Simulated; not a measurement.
# 1T-SiS2 under 2H-MoSe2, AC: dipole of the cell against applied field, fitted and tested on a withheld row

System: 1T-SiS2 under 2H-MoSe2, AC, 2 S, 1 Si, 2 Se and 1 Mo in the cell. Cell as run: a = 3.277, b = 3.277, c = 27.144 Å, angles 90.0, 90.0, 120.0°, 6 atoms. From the study “Stack of 1T-SiS2 under 2H-MoSe2, shifted by two thirds of the diagonal in a perpendicular field”.

Method: plane-wave DFT, PBE-D3(BJ), built-in PAW; response to a field along the normal, atoms held. Semilocal functionals give gaps that are too small, and excitons are not included. The field series itself is without spin-orbit coupling.

Computed values, one withheld:

| applied field (V/Å) | dipole of the cell (e·Å) |
| --- | --- |
| -0.25 | -0.1382 |
| -0.03 | -0.0216 |
| 0 | -0.0054 |
| 0.03 | 0.0109 |
| 0.15 | ? |
| 0.25 | 0.1334 |

**Question.** What dipole of the cell should the row at applied field = 0.15 V/Å hold? Fit a suitable law to the other rows.

**Law.** In a weak field the induced dipole is proportional to the field, so the points should lie on a straight line whose intercept is the permanent dipole. In symbols, p = c0 + c1 F, with dipole of the cell in e·Å.

**Fit.** Least squares on 5 rows: the means are 0 for F and -0.00418 for the value; the sums about the means are Sxx = 0.1268 and Sxy = 0.068875. So c1 = Sxy/Sxx = 0.543178 and c0 = -0.00418 − c1 × 0 = -0.00418.

| applied field (V/Å) | computed | fit | computed − fit |
| --- | --- | --- | --- |
| -0.25 | -0.1382 | -0.13997 | 0.00177 |
| -0.03 | -0.0216 | -0.02048 | -0.00112 |
| 0 | -0.0054 | -0.00418 | -0.00122 |
| 0.03 | 0.0109 | 0.01212 | -0.00122 |
| 0.25 | 0.1334 | 0.13161 | 0.00179 |

The slope, 0.543 e Å²/V, is the response of the cell; times 14.40 eV Å it is a polarisability volume α of 7.82 Å³. Over the cell's area of 9.299 Å², 4πα/A = 10.6 Å, which in a slab model is d (1 − 1/ε).

**Prediction.** At applied field = 0.15 V/Å the law predicts 0.07730 e·Å. The computed value is 0.0773 e·Å, within one unit of its last digit of the prediction. The row lies between fitted rows, so this is an interpolation. The miss is of the size of the rounding of the printed values.

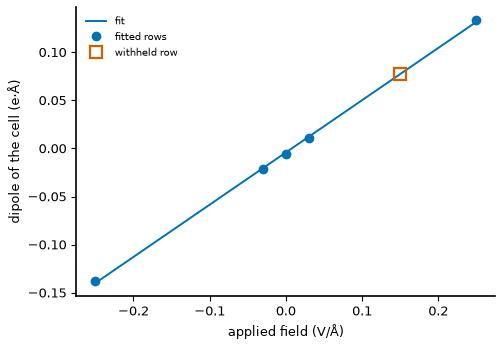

The rows, the fitted law and the withheld row.

Wall times in the study that this comes from, which may hold more runs than are used here (PBE-D3(BJ), SiMoSe2S2, 6 atoms, k-mesh 18×18×1, cutoff 420 eV), all on 4 threads of Arm Neoverse N1, shared host:

| run | runs | wall time |
| --- | --- | --- |
| SCF, bands and DOS | 2 | 46 to 51 s each |
| SCF and bands | 4 | 32 to 34 s each |

[Hosts, paths, dates, database ids (printed as entryN), source tags and the programs' standing remarks are cut or masked in the printed files.]

[Maps of the electrostatic potential energy from the program leave out the sawtooth potential of an applied field or a dipole correction, so their vacuum need not be flat; planar profiles and work functions include it.]
